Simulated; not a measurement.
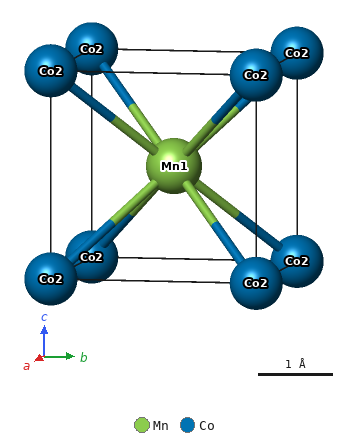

*The input geometry (ball-and-stick view of the cell of the calculation, seen slightly off an axis; atoms are numbered from 1 in the order of the input).*

Single-point calculation, with input and output: MnCo

The run: single-point calculation of MnCo (Pm-3m, 2 atoms in the cell). Method and program: DFT, PBE, plane waves, PAW, Ueff = 4 eV on Co d, spin-polarised.

The structure was made by a generator, so it may or may not be a known phase. Figures and captions count atoms from 1; the log counts them from 0 in places.

Input file:
```yaml
crystal:
  lattice:
    - [2.8532107688, 0.0, 0.0]
    - [0.0, 2.8532107688, 0.0]
    - [0.0, 0.0, 2.8532107688]
  atoms:
    - { symbol: Mn, position: [0.5, 0.5, 0.5], spin: 3.04 }
    - { symbol: Co, position: [0.0, 0.0, 0.0], spin: 1.37 }
basis:
  ecutwfc: 420
kpoints:
  mp_grid: { grid: [20, 20, 20] }
hamiltonian:
  xc: pbe
  hubbard: { sites: [{ species: Co, l: d, u_eff: 4.0 }], double_counting: fll }
scf:
  occupations: { method: gaussian, width: 0.2 }
output:
  forces: true
  eigenvalues: true
  stress: true
magnetization:
  spin_polarized: true
```

Launch command:
```bash
dft run input.yaml --threads 1 --pin off --max-ram 2560MiB --backend cpu --events-out ev --progress --plain --runs-dir out
```

Output:
```
Mn: projections on atomic orbitals take those of the free atom [Ne] 3s2 3p6 3d5 4s2, of charge +0.00 (hamiltonian.pseudopotentials.projection_atoms); the dataset's partial waves leave at most 9.0e-7 of an orbital's norm unspanned inside its sphere
Co: projections on atomic orbitals take those of the free atom [Ne] 3s2 3p6 3d7 4s2, of charge +0.00 (hamiltonian.pseudopotentials.projection_atoms); the dataset's partial waves leave at most 1.4e-6 of an orbital's norm unspanned inside its sphere
Engine: dft, x86_64-unknown-linux-gnu
Pseudopotentials: kind: paw
Pseudopotential: Mn, paw, valence charge 15, recommended cutoff 420 eV (normal), Mn.paw
Pseudopotential: Co, paw, valence charge 17, recommended cutoff 420 eV (normal), Co.paw
Functional definition: PBE
  parameter kappa = 0.804
  parameter beta = 0.06672455060314922
  exchange = pbe_x(kappa = kappa, mu = beta*pi^2/3)
  correlation = pbe_c(beta = beta)
Crystal: 2 atoms, lattice volume = 23.227 Å³
Basis set: ecut = 420 eV, 461 PW (Γ), exchange–correlation on 40×40×40 points (8 copies of the dense FFT grid, shifted against one another)
Bands: 23, of which v1, the nominal top of the filled ones, is band 16 counted from 1 (15 counted from 0)
Symmetry: 48 space group operations
Space group: Pm-3m (ITA 221), of the structure as read, at distance tolerance 2.9e-5 Å
Magnetic group: BNS 221.92 (UNI 1594), of the structure as read, at distance tolerance 2.9e-5 Å
k-points: 286 of 8000
Non-local potential: Mn, projectors of the file, l = 0: 3, l = 1: 2, l = 2: 3, l = 3: 1
Non-local potential: Co, projectors of the file, l = 0: 3, l = 1: 2, l = 2: 3, l = 3: 1
PAW form: soft (Blöchl's): semilocal exchange-correlation on the pseudo side does not see the compensation charge
PAW one-centre angular grid: Mn, 590 points (default); XC on 64 Gauss nodes
PAW one-centre angular grid: Co, 590 points (default); XC on 64 Gauss nodes
Initial density: superposition of atomic densities (chi_scale 0.1, normalization cell)
Starting moments: Σ|m| = 4.41 μB on 2 of 2 sites
Initial wavefunctions: pseudopotential atomic-orbital guess
Functional: x = pbe(κ = 0.804, μ = 0.2195149727645171), c = pbe(β = 0.06672455060314922)
SCF iter   1: F=—  HF=-9022.029837 eV  |F-HF|=—  |Δ(HF+E_count)|=         —  Δρ=1.03e-1 (↑1.03e-1 ↓7.98e-2)  dr2=7.41e0  dr2_m=1.57e-1  M=3.971 μB ∫|m|=3.987 μB  β_m=0.30  ethr=3.10e-3  ⟨swp⟩=4.1  Hψ=46752  notcnv=0
preconditioner: auto → none  [metal: Δε(μ)=0.001 eV  Ē_g=9.125 eV  σ=0.200 eV  W_gap=0.00  n_scr=6 (ndim 8)  ℏωp=30.8 eV  f_vac=0.000  D(μ)=2.72/eV (n_scr^D=32)  sad-step TF]
SCF iter   2: F=—  HF=-9022.398919 eV  |F-HF|=—  |Δ(HF+E_count)|=   3.69e-1  Δρ=1.93e-1 (↑6.06e-2 ↓1.93e-1)  dr2=9.69e0  dr2_m=1.40e0  M=4.512 μB ∫|m|=4.564 μB  β_m=0.30  ethr=3.10e-3  ⟨swp⟩=3.0  Hψ=27218  notcnv=0  defer=754
SCF iter   3: F=—  HF=-9022.097878 eV  |F-HF|=—  |Δ(HF+E_count)|=   3.01e-1  Δρ=2.99e-2 (↑2.49e-2 ↓2.99e-2)  dr2=7.03e-2  dr2_m=1.34e-1  M=4.172 μB ∫|m|=4.248 μB  β_m=1.00  ethr=3.10e-3  ⟨swp⟩=2.3  Hψ=22071  notcnv=0  defer=759
SCF iter   4: F=—  HF=-9022.277397 eV  |F-HF|=—  |Δ(HF+E_count)|=   1.80e-1  Δρ=1.39e-2 (↑8.19e-3 ↓1.39e-2)  dr2=1.29e-2  dr2_m=1.14e-2  M=4.151 μB ∫|m|=4.309 μB  β_m=1.00  ethr=2.20e-4  ⟨swp⟩=2.0  Hψ=26019  notcnv=0  defer=783
SCF iter   5: F=—  HF=-9022.390141 eV  |F-HF|=—  |Δ(HF+E_count)|=   1.13e-1  Δρ=1.04e-2 (↑2.83e-3 ↓1.04e-2)  dr2=3.46e-2  dr2_m=5.30e-3  M=4.155 μB ∫|m|=4.340 μB  β_m=0.30  ethr=4.04e-5  ⟨swp⟩=2.0  Hψ=23564  notcnv=0  defer=784
SCF iter   6: F=—  HF=-9022.471565 eV  |F-HF|=—  |Δ(HF+E_count)|=   8.14e-2  Δρ=5.27e-3 (↑4.18e-3 ↓5.27e-3)  dr2=2.52e-3  dr2_m=2.42e-3  M=4.151 μB ∫|m|=4.338 μB  β_m=0.30  ethr=4.04e-5  ⟨swp⟩=1.9  Hψ=16242  notcnv=0  defer=784
SCF iter   7: F=—  HF=-9022.529547 eV  |F-HF|=—  |Δ(HF+E_count)|=   5.80e-2  Δρ=7.37e-3 (↑7.37e-3 ↓4.30e-3)  dr2=2.22e-2  dr2_m=2.44e-3  M=4.148 μB ∫|m|=4.336 μB  β_m=0.30  ethr=7.88e-6  ⟨swp⟩=2.2  Hψ=23450  notcnv=0  defer=782
Mixer restart at iter 7: flushing history
spin-set hold released at iteration 7 (site moments contracting): the magnetisation degrees of freedom join the quasi-Newton model from the next iteration; the mixer history was flushed
SCF iter   8: F=—  HF=-9022.581051 eV  |F-HF|=—  |Δ(HF+E_count)|=   5.15e-2  Δρ=2.49e-2 (↑1.07e-2 ↓2.49e-2)  dr2=2.46e-1  dr2_m=1.68e-2  M=4.188 μB ∫|m|=4.376 μB  β_m=0.21  ethr=7.88e-6  ⟨swp⟩=2.0  Hψ=24722  notcnv=0  defer=781  recentre
SCF iter   9: F=—  HF=-9022.572300 eV  |F-HF|=—  |Δ(HF+E_count)|=   8.75e-3  Δρ=1.27e-2 (↑1.27e-2 ↓1.18e-2)  dr2=1.19e-1  dr2_m=1.73e-3  M=4.140 μB ∫|m|=4.328 μB  β_m=0.03  ethr=7.88e-6  ⟨swp⟩=2.2  Hψ=26548  notcnv=0  defer=780
SCF iter  10: F=—  HF=-9022.579144 eV  |F-HF|=—  |Δ(HF+E_count)|=   6.84e-3  Δρ=4.57e-3 (↑4.57e-3 ↓4.50e-3)  dr2=6.89e-4  dr2_m=3.98e-3  M=4.160 μB ∫|m|=4.348 μB  β_m=0.07  ethr=7.88e-6  ⟨swp⟩=2.4  Hψ=22580  notcnv=0  defer=779
SCF iter  11: F=—  HF=-9022.618003 eV  |F-HF|=—  |Δ(HF+E_count)|=   3.89e-2  Δρ=6.80e-3 (↑6.80e-3 ↓5.39e-3)  dr2=6.66e-3  dr2_m=4.19e-3  M=4.171 μB ∫|m|=4.357 μB  β_m=0.33  ethr=2.15e-6  ⟨swp⟩=2.0  Hψ=21654  notcnv=0  defer=779
SCF iter  12: F=—  HF=-9022.657228 eV  |F-HF|=—  |Δ(HF+E_count)|=   3.92e-2  Δρ=5.11e-3 (↑5.11e-3 ↓4.16e-3)  dr2=8.39e-3  dr2_m=1.88e-3  M=4.207 μB ∫|m|=4.376 μB  β_m=0.32  ethr=2.15e-6  ⟨swp⟩=2.1  Hψ=24216  notcnv=0  defer=771
SCF iter  13: F=—  HF=-9022.657542 eV  |F-HF|=—  |Δ(HF+E_count)|=   3.15e-4  Δρ=1.95e-3 (↑1.04e-3 ↓1.95e-3)  dr2=1.07e-4  dr2_m=4.46e-4  M=4.191 μB ∫|m|=4.357 μB  β_m=0.51  ethr=2.15e-6  ⟨swp⟩=2.0  Hψ=24729  notcnv=0  defer=762
SCF iter  14: F=—  HF=-9022.657877 eV  |F-HF|=—  |Δ(HF+E_count)|=   3.35e-4  Δρ=1.39e-3 (↑8.99e-4 ↓1.39e-3)  dr2=7.96e-5  dr2_m=2.61e-4  M=4.192 μB ∫|m|=4.357 μB  β_m=0.76  ethr=3.35e-7  ⟨swp⟩=2.5  Hψ=19958  notcnv=0  defer=762
SCF iter  15: F=—  HF=-9022.658117 eV  |F-HF|=—  |Δ(HF+E_count)|=   2.40e-4  Δρ=6.74e-4 (↑4.97e-4 ↓6.74e-4)  dr2=1.61e-4  dr2_m=1.39e-5  M=4.190 μB ∫|m|=4.352 μB  β_m=0.83  ethr=2.49e-7  ⟨swp⟩=2.0  Hψ=19941  notcnv=0  defer=762
SCF iter  16: F=—  HF=-9022.658128 eV  |F-HF|=—  |Δ(HF+E_count)|=   1.10e-5  Δρ=2.07e-4 (↑2.07e-4 ↓6.96e-5)  dr2=8.92e-6  dr2_m=2.54e-6  M=4.189 μB ∫|m|=4.352 μB  β_m=0.92  ethr=2.49e-7  ⟨swp⟩=2.2  Hψ=16201  notcnv=0  defer=762
SCF iter  17: F=—  HF=-9022.658128 eV  |F-HF|=—  |Δ(HF+E_count)|=   7.53e-8  Δρ=2.85e-5 (↑2.85e-5 ↓1.44e-5)  dr2=5.77e-8  dr2_m=7.92e-8  M=4.189 μB ∫|m|=4.352 μB  β_m=0.96  ethr=3.13e-10  ⟨swp⟩=6.6  Hψ=60522  notcnv=0
SCF iter  18: F=-9022.658128 eV  HF=-9022.658128 eV  |F-HF|=1.06e-8  |Δ(HF+E_count)|=   2.44e-7  Δρ=9.96e-6 (↑2.65e-6 ↓9.96e-6)  dr2=1.48e-8  dr2_m=6.03e-9  M=4.189 μB ∫|m|=4.352 μB  ethr=1.80e-10  ⟨swp⟩=4.6  Hψ=43601  notcnv=0
SCF 1 converged in 18 iterations: F = -9022.658128 eV  dr2 = 1.48e-8
  greatest PAW one-centre occupation: 1.002 electrons in one spin orbital (limit 2), on the Co atom at site 1 (counted from 0), in its partial waves of l = 1
```

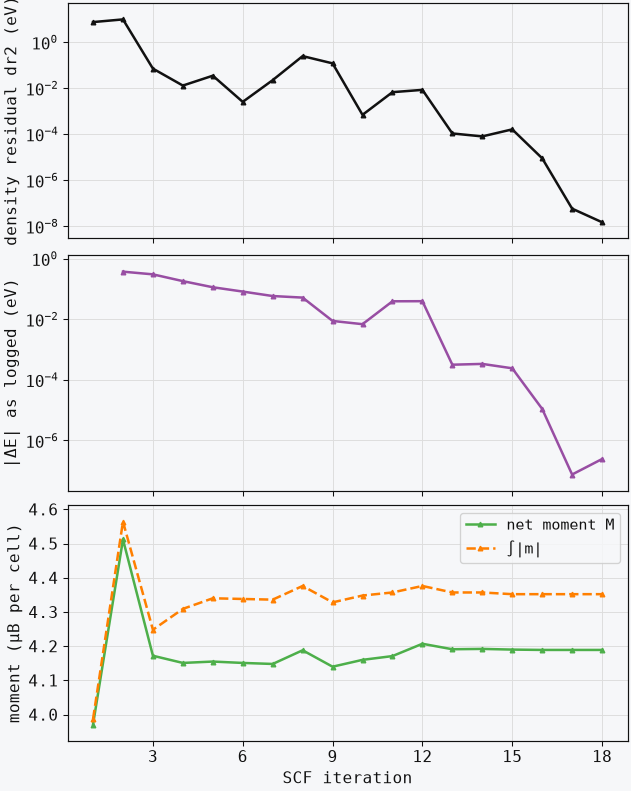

*Convergence of the self-consistent field: density residual dr2, size of the energy change and magnetic moment against the SCF iteration.*

The residual falls unevenly and jumps up by a factor of two or more 5 times on the way down. The net moment goes from 4.0 to 4.2 μB per cell.

```
the search or the solves at the SCF's close seem to have found levels that the self-consistency loop had missed (the run counts 1). By its estimate they hold under 1e-12 electrons; where the run keeps them, the occupations were computed again with them
SCF converged after 18 iterations
Magnetization: 4.1886 μB (18.0943 up, 13.9057 down)
Absolute magnetization: 4.3524 μB (∫|ρ↑−ρ↓|, with the PAW one-centre terms)
Spin contamination: 0.0795 ħ² per cell (⟨S²⟩ above its minimum at these occupations)
Per-site moments (μB) at R_I (Å): [(2.4722285455485777, 1.0192681158545032), (1.741630113672155, 1.0192681158545032)]
Free energy (F): -9022.658128 eV
Harris-Foulkes:  -9022.658128 eV  (|F-HF|=1.06e-8)
Internal energy: -9022.603975 eV  (E = F + TS)
E sigma→0 (E₀):  -9022.631052 eV
Entropy (-TS):   -0.054154 eV (-27.077 meV/atom)
Fermi energy:    17.711844 eV
--- Per-component energies (eV) ---
  E_band       = -449.795232
  E_kinetic    = 758.958273
  E_local      = -4606.920020  (includes V_loc(G=0)·N_el)
  E_nonlocal   = 700.326848
  E_hartree    = 1926.131835
  E_xc         = -272.798882
  E_vxc        = -350.834715  (∫ρ·V_xc dr)
  E_hubbard    = 1.854936  (on-site DFT+U / exact-exchange correction)
  E_vhub       = -11.890113  (the Hubbard potential's part of the band-sum identity)
  E_paw        = -2818.045120  (= ΣΔE_a)
  E_vpaw       = -791.703630  (= ΣTr[D̂ρ^β])
  E_aug_tail   = 0.000044  (compensation charges beyond the density's cutoff)
  E_ewald      = -4712.111889
  E_smearing   = -0.054154  (= −TS)
  E_closure    = 0.000000  (closes the sum)
  Σ components = -9022.658128   (vs F -9022.658128, Δ=0.00e0)
--- Forces (eV/Å), atoms counted from 1 ---
  atom   1  Mn     0.00000000    -0.00000000    -0.00000000
  atom   2  Co    -0.00000000     0.00000000    -0.00000000
  max |Σ_I F_I| component: 1.12e-29 eV/Å
--- Stress (GPa, compression-positive) ---
        6.904338      -0.000000       0.000000
        0.000000       6.904338      -0.000000
        0.000000       0.000000       6.904338
  P = ⅓ Tr σ = 6.9043 GPa (69.043 kbar)
--- Band table (eV; the first three rows and the last of 572) ---
  k-point 0 ↑: bands = ["-77.5232", "-62.2975", "-40.7901", "-40.7901", "-40.7901", "-30.9848", "-30.9848", "-30.9848", "9.4435", "11.9095", "11.9095", "14.7078", "14.7078", "14.7078", "16.3060", "16.3060", "17.8555", "17.8555", "17.8555", "27.5043", "27.5043", "27.5043", "33.3032"]
  k-point 1 ↑: bands = ["-77.5231", "-62.2973", "-40.7911", "-40.7900", "-40.7900", "-30.9873", "-30.9847", "-30.9847", "9.4949", "11.9275", "11.9313", "14.7037", "14.7037", "14.7183", "16.2869", "16.3166", "17.8127", "17.8127", "17.8435", "27.1314", "27.6039", "27.6039", "33.3148"]
  k-point 2 ↑: bands = ["-77.5229", "-62.2967", "-40.7937", "-40.7897", "-40.7897", "-30.9946", "-30.9845", "-30.9845", "9.6478", "11.9808", "11.9952", "14.6923", "14.6923", "14.7494", "16.2306", "16.3475", "17.6915", "17.6915", "17.8084", "26.2158", "27.8957", "27.8957", "33.3499"]
  k-point 285 ↓: bands = ["-75.3579", "-59.4403", "-38.7186", "-38.7186", "-38.7186", "-28.3087", "-28.3087", "-28.3087", "14.6290", "14.6290", "14.6290", "16.2815", "16.2815", "16.2815", "20.5791", "20.5791", "20.7536", "20.7536", "26.9889", "26.9889", "26.9889", "27.6234", "27.6234"]
Occupation matrices written to [file]
```

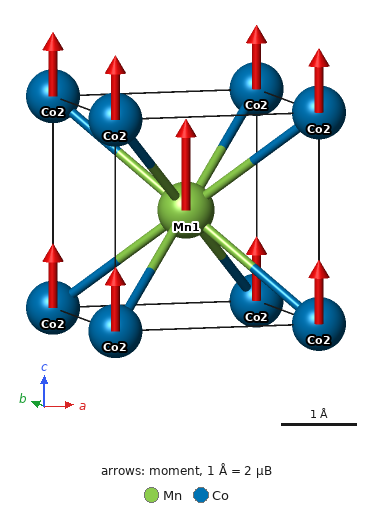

*Magnetic moments of the sites as red arrows (ball-and-stick view of the cell of the calculation, seen slightly off an axis; atoms are numbered from 1 in the order of the input); small moments hardly show. The run is collinear, so the axis drawn is arbitrary.*

Site moments: Mn1 (2.47 μB); Co2 (1.74 μB). They are counted near the atoms and needn't add up to the moment of the cell.

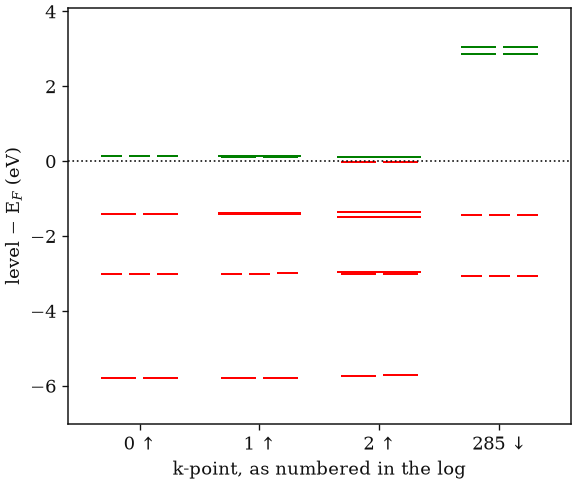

*Kohn–Sham levels near the Fermi level (dotted) at the few k-points that the log prints; levels within 0.02 eV of each other stand side by side.*

The system is metallic on the full mesh.

Results in brief:

| quantity | value |
| --- | --- |
| outcome | converged |
| space group (tolerance 0.01 Å) | Pm-3m (221) |
| electrons treated | 32 |
| free energy | −9022.6581 eV |
| Fermi energy | 17.712 eV |
| gap on the k-point mesh | none (metallic) |
| net moment of the cell | 4.19 μB |
| integrated absolute moment | 4.35 μB |
| pressure | 6.90 GPa |
| largest force (length of the vector) | under 0.001 eV/Å |
| hardware | 1 thread of Intel Xeon @ 2.70GHz, 189 GiB of memory available, shared host |
| wall time | 38 s |
| peak memory | 0.62 GiB |

Remarks:

Settings chosen away from the usual ones: hamiltonian.hubbard set to {"sites": [{"species": "Co", "l": "d", "u_eff": 4.0}], "double_counting": "fll"}. The cell is under a pressure of 6.9 GPa at this level, so it is not at its equilibrium volume.
